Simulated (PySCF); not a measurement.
# Run report: C$_{3}$H$_{6}$ClFO, NMR shielding calculation

- system: C$_{3}$H$_{6}$ClFO
- method: GIAO PBE0/pcSseg-1 NMR shielding, non-relativistic, gas phase (PySCF 2.14.0)

The geometry comes from this level: GFN2-xTB, MD frame at 425 fs, 400 K. It belongs to a series of runs on one base structure; here: MD frame at 425 fs, 400 K. Figures and captions count atoms from 1; the log counts them from 0 in places.

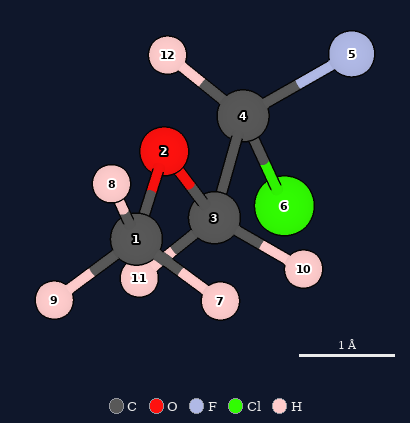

The structure (ball-and-stick view, seen at an oblique angle; atoms are numbered from 1 in the order of the input).

Input file:
```
{"job": {"kind": "nmr", "xc": "PBE0", "basis": "pcSseg-1", "pop": false}, "charge": 0, "multiplicity": 1}
C     -2.235000    -0.132800     1.117100
O     -1.173000     0.532100     0.470900
C     -0.026900    -0.329000     0.428800
C      1.053400     0.478600    -0.254900
F      1.611700     1.375700     0.577400
Cl     2.389100    -0.725600    -0.494100
H     -1.899600    -0.538400     2.101200
H     -2.995300     0.589400     1.224300
H     -2.619200    -0.969300     0.494300
H      0.398300    -0.635400     1.386900
H     -0.365800    -1.146100    -0.139500
H      0.750300     0.896700    -1.151400
```

The first line tells a small driver script what to run in PySCF; the rest is the geometry in Å.

Run on 1 CPU thread, shared host.

Launched with:
```bash
OMP_NUM_THREADS=1 python <driver script> task.json out
```

Output:
```
coarse grid: 10776 points
cycle   1  E = -752.4994610724  dE =  7.246e-01  |g| = 7.008e-01  |ddm| = 2.880e+00
cycle   2  E = -752.3942929812  dE =  1.052e-01  |g| = 1.059e+00  |ddm| = 1.197e+00
cycle   3  E = -752.5896470333  dE = -1.954e-01  |g| = 6.164e-02  |ddm| = 7.504e-01
cycle   4  E = -752.5902386642  dE = -5.916e-04  |g| = 2.925e-02  |ddm| = 6.465e-02
cycle   5  E = -752.5904016238  dE = -1.630e-04  |g| = 8.329e-03  |ddm| = 2.826e-02
cycle   6  E = -752.5904155455  dE = -1.392e-05  |g| = 2.433e-03  |ddm| = 8.007e-03
cycle   7  E = -752.5904167270  dE = -1.182e-06  |g| = 5.663e-04  |ddm| = 2.263e-03
final grid: 100416 points
cycle   8  E = -752.6429152564  dE = -3.251e-05  |g| = 1.140e-02  |ddm| = 2.028e-02
cycle   9  E = -752.6428921207  dE =  2.314e-05  |g| = 1.628e-02  |ddm| = 1.507e-02
cycle  10  E = -752.6429384990  dE = -4.638e-05  |g| = 1.377e-03  |ddm| = 9.420e-03
cycle  11  E = -752.6429388552  dE = -3.562e-07  |g| = 2.534e-04  |ddm| = 1.323e-03
cycle  12  E = -752.6429388685  dE = -1.331e-08  |g| = 7.398e-05  |ddm| = 2.850e-04
cycle  13  E = -752.6429388695  dE = -1.013e-09  |g| = 2.828e-05  |ddm| = 8.622e-05
cycle  14  E = -752.6429388697  dE = -1.523e-10  |g| = 5.324e-06  |ddm| = 1.949e-05
```

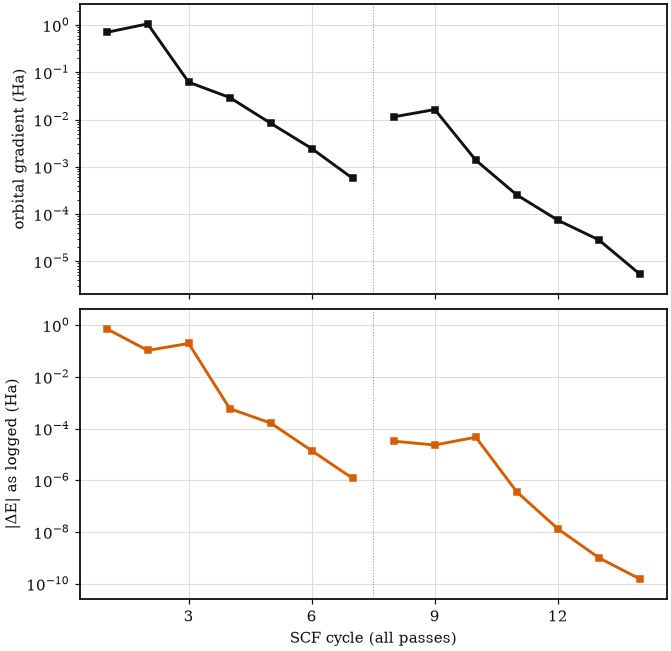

Convergence of the self-consistent field: orbital gradient and size of the energy change against the SCF cycle. The dotted line marks the change from a coarse to the final integration grid. The first 7 cycles use a coarse grid, the final grid takes over at cycle 8, and the field converges after 14 cycles in all.

```
converged SCF energy = -752.6429388697

GIAO shielding tensors (ppm)
atom      isotropic    diamagn.    paramagn.     s11        s22        s33       span
  0 C      123.926     243.588    -119.662     91.097     98.701    181.981     90.884
  1 O      299.890     396.510     -96.620    260.422    306.639    332.608     72.186
  2 C      104.003     247.417    -143.414     71.044     86.970    153.996     82.951
  3 C       79.192     241.292    -162.101     47.905     78.410    111.260     63.355
  4 F      324.873     471.198    -146.325    266.538    327.084    380.997    114.459
  5 Cl     697.831    1145.957    -448.126    349.517    695.600   1048.376    698.858
  6 H       28.037      27.514       0.523     24.196     25.871     34.044      9.848
  7 H       28.313      28.672      -0.359     24.441     25.692     34.805     10.364
  8 H       27.980      28.302      -0.322     24.287     25.923     33.730      9.444
  9 H       28.103      30.154      -2.051     24.967     28.611     30.731      5.764
 10 H       28.789      32.566      -3.777     24.593     28.928     32.846      8.253
 11 H       26.573      29.841      -3.267     24.270     26.566     28.884      4.615
```

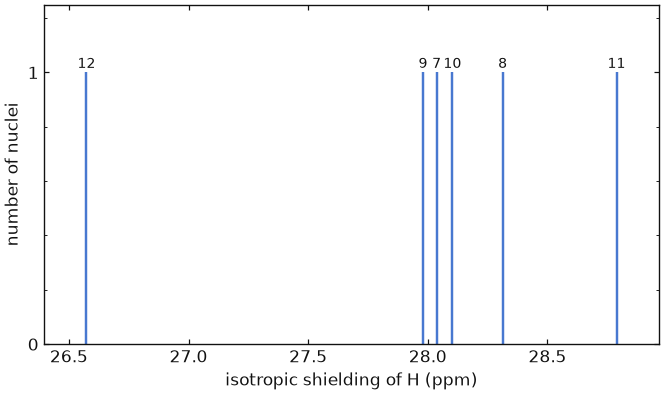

Isotropic shieldings of the hydrogen nuclei in this fixed geometry, labelled by atom number; shielding grows to the right, so chemical shift grows to the left. The least shielded is H12 (26.6 ppm), the most shielded H11 (28.8 ppm).

Key numbers:

| quantity | value |
| --- | --- |
| outcome | converged |
| total energy | −752.642939 hartree |
| HOMO | −7.91 eV |
| LUMO | 0.40 eV |
| dipole moment | 2.67 D |
| isotropic shielding, C | 79.2 to 123.9 ppm |
| isotropic shielding, O | 299.9 ppm |
| isotropic shielding, F | 324.9 ppm |
| isotropic shielding, Cl | 697.8 ppm |
| isotropic shielding, H | 26.6 to 28.8 ppm |
| wall time | 32 s |
| peak memory | 0.7 GiB |

Hardware: one thread of Intel Xeon at 2.5 GHz. The machine was shared with other jobs.
